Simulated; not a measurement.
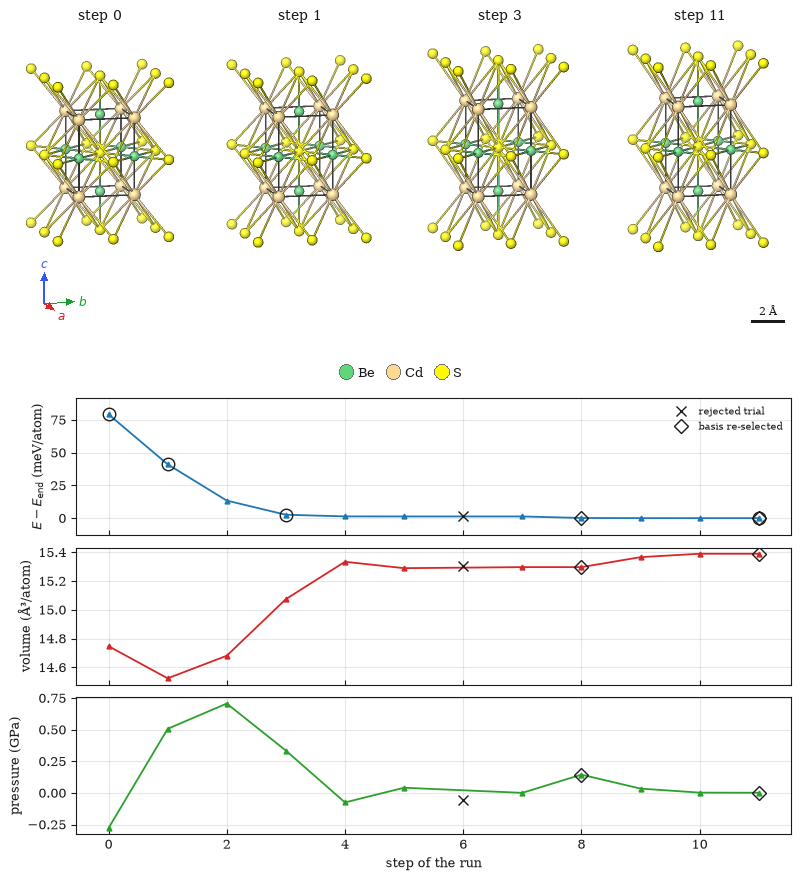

Frames of a relaxation of solid Be2CdS (a generated structure, set up in P4/mmm), marked on the history of the run. Style: ball-and-stick. Shown: the cell of the calculation, slightly off an axis.

Theory: DFT PBE, scalar-relativistic, plane waves, PAW.

The input:
```yaml
crystal:
  lattice:
    - [3.50501882, 0.0, 0.0]
    - [0.0, 3.50501882, 0.0]
    - [0.0, 0.0, 4.801579]
  atoms:
    - { symbol: Be, position: [0.0, 0.0, 0.5] }
    - { symbol: Be, position: [0.5, 0.5, 0.0] }
    - { symbol: Cd, position: [0.0, 0.0, 0.0] }
    - { symbol: S, position: [0.5, 0.5, 0.5] }
basis:
  ecutwfc: 420
kpoints:
  mp_grid: { grid: [14, 14, 10] }
hamiltonian:
  xc: pbe
scf:
  occupations: { method: gaussian, width: 0.1 }
output:
  forces: true
  stress: true
  eigenvalues: true
  write_density: true
  write_potential: true
  elf: true
  volumetric_format: npy
relax:
  adjacent_minimum: "off"
  f_tol: 0.01
  max_steps: 80
  cell: { stress_tol: 0.05 }
```

Launched with:
```bash
dft run input.yaml --threads 1 --pin off --max-ram 2560MiB --backend cpu --events-out ev --progress --plain --runs-dir out
```

### What happens along the run?

Over 8 accepted moves (11 points after the start) the energy falls by 79.2 meV per atom. All forces vanish by symmetry, so only the cell relaxes. The pressure goes from −0.28 to 0.00 GPa. The line search rejected the trial step at point 6 of the run, counted from 0. The SCF was repeated twice at an unchanged geometry on a basis and grid sized afresh for the cell, which shifted the energy by 1.2 meV per atom at most. The atoms keep their places relative to the cell (all moves are under 0.005 Å). Cell: a = b 3.505 → 3.321 Å (−5.3 %), c 4.802 → 5.583 Å (+16.3 %). Volume +4.4 %. Among the contacts that change: Be2–S4 2.401 → 2.791 Å, Cd3–S4 3.451 → 3.648 Å, Be2–Cd3 2.478 → 2.348 Å, Be1–S4 2.478 → 2.348 Å. The space group stays P4/mmm (No. 123). Energy changes below include the shifts from bases selected anew. From step 0 to 1: volume −1.5 %, energy −38.1 meV per atom. From step 1 to 3: volume +3.8 %, energy −38.5 meV per atom. From step 3 to 11: volume +2.1 %, energy −2.6 meV per atom.

```json
{"step": "0", "E − E(0), meV/atom": "0.00", "pressure, GPa": "-0.28", "volume, Å³/atom": "14.747", "note": ""}
{"step": "1", "E − E(0), meV/atom": "-38.11", "pressure, GPa": "0.51", "volume, Å³/atom": "14.523", "note": ""}
{"step": "2", "E − E(0), meV/atom": "-65.79", "pressure, GPa": "0.71", "volume, Å³/atom": "14.680", "note": ""}
{"step": "3", "E − E(0), meV/atom": "-76.59", "pressure, GPa": "0.33", "volume, Å³/atom": "15.074", "note": ""}
{"step": "4", "E − E(0), meV/atom": "-77.84", "pressure, GPa": "-0.08", "volume, Å³/atom": "15.334", "note": ""}
{"step": "5", "E − E(0), meV/atom": "-77.88", "pressure, GPa": "0.04", "volume, Å³/atom": "15.289", "note": ""}
{"step": "6", "E − E(0), meV/atom": "-77.87", "pressure, GPa": "-0.06", "volume, Å³/atom": "15.305", "note": "rejected"}
{"step": "7", "E − E(0), meV/atom": "-77.88", "pressure, GPa": "0.00", "volume, Å³/atom": "15.297", "note": ""}
{"step": "8", "E − E(0), meV/atom": "-79.06", "pressure, GPa": "0.14", "volume, Å³/atom": "15.297", "note": "same geometry, new basis"}
{"step": "9", "E − E(0), meV/atom": "-79.17", "pressure, GPa": "0.03", "volume, Å³/atom": "15.366", "note": ""}
{"step": "10", "E − E(0), meV/atom": "-79.18", "pressure, GPa": "0.00", "volume, Å³/atom": "15.390", "note": ""}
{"step": "11", "E − E(0), meV/atom": "-79.20", "pressure, GPa": "0.00", "volume, Å³/atom": "15.390", "note": "same geometry, new basis"}
```

Limits of the set-up: without a dispersion correction the spacing of layers or molecules that only dispersion holds together is unreliable.

Time and hardware: the PBE cell relaxation behind this (4 atoms in its input) took 2.6 min (wall time) on one thread of Arm Neoverse V1, with a peak memory of 0.5 GiB. The host was shared, so the time is rough. The program was a development build.
